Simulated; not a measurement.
**FGaH2: density, localisation and related maps**

Input file:

```
crystal:
  periodic: [false, false, false]
  atoms:
    - {symbol: Ga, position_ang: [-0.538789, 0.402664, 0.106439]}
    - {symbol: F, position_ang: [0.974328, -0.826327, -0.507703]}
    - {symbol: H, position_ang: [-0.008207, -0.379265, -1.236011]}
    - {symbol: H, position_ang: [-0.427332, 0.802928, 1.637274]}
basis:
  gaussian: {orbitals: def2-TZVPP}
hamiltonian: {xc: pbe0, dispersion: d4}
output: {orbitals: {seedname: orbitals}}
```

Launched as:

```sh
dft run in.yaml --threads 2 --pin off --events-out ev --progress --plain --max-ram 4352MiB
```

A transition-state structure; geometry: PBE0-D4/def2-TZVP.

Theory: RKS PBE0-D4/def2-TZVPP.

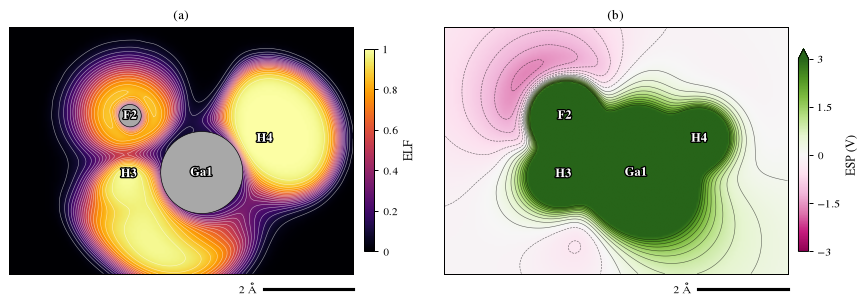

Figure 1. (a) ELF; (b) molecular electrostatic potential on the molecular plane. Grey discs cover the atomic cores in the ELF map.

### Describe what can be read from this map.

- The plane passes through Ga, F and H nuclei.
- Ga–F (2.04 Å): the ELF is about 0.15 at the midpoint.
- Ga–H (1.59 Å): the ELF climbs to about 1 towards the hydrogen.
- The ELF also peaks beside F2, away from the bonds: lone-pair regions.
- In this plane, outside the dense part of the molecule, the potential is most negative (−1.6 V) near F2.

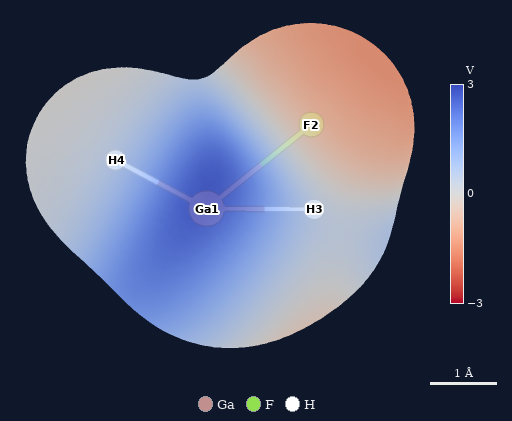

Figure 2. The molecular electrostatic potential painted on the density surface at 0.002 e/bohr³, seen across its widest extent; the colour scale runs from red (negative) to blue (positive).

### Which sites attract a positive test charge, and which a negative one?

A positive charge is drawn to the negative regions and a negative charge to the positive ones. The most negative region (about −1.5 V) lies over F2, the most positive (about +2.7 V) over Ga1.

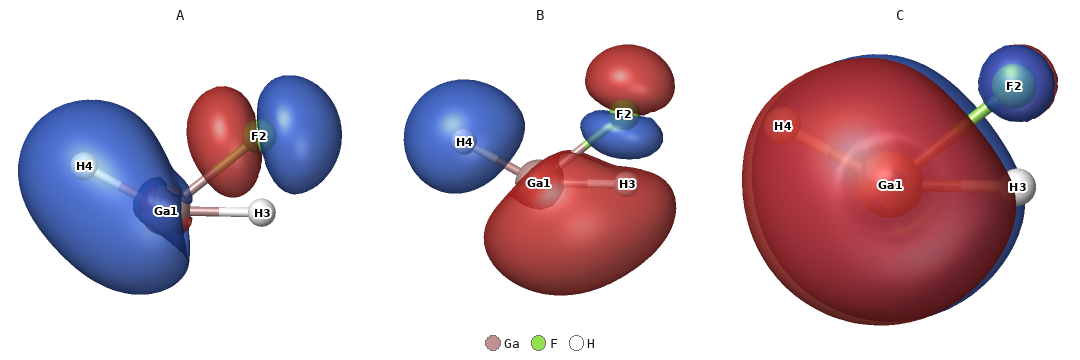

Figure 3. Three frontier orbitals at ±0.08 Å⁻³ᐟ² (blue and red are the two phases), in no order.

### Order the three orbitals by energy and name them.

A is the HOMO−1 (−10.51 eV). By Hirshfeld shares it lies mainly on F2 (about 45 %), Ga1 (about 30 %) and H4 (about 25 %); it is symmetric in the molecular plane (an in-plane orbital: σ, lone-pair or in-plane π type). B is the HOMO (−6.71 eV). By Hirshfeld shares it lies mainly on Ga1 (about 50 %), F2 (about 25 %), H3 (about 15 %) and H4 (about 15 %); it is symmetric in the molecular plane (an in-plane orbital: σ, lone-pair or in-plane π type). C is the LUMO (−1.86 eV). Its weight (Hirshfeld) is mainly on Ga1 (about 90 %); it changes sign across the molecular plane (π type).

### What is the HOMO–LUMO gap?

4.85 eV between the orbital energies.

Cost: the PBE0-D4/def2-TZVPP run behind this (4 atoms in its input) needed 0.75 s of wall time on 2 threads of Arm Neoverse V2. The host was shared with other jobs. The program was a development build.
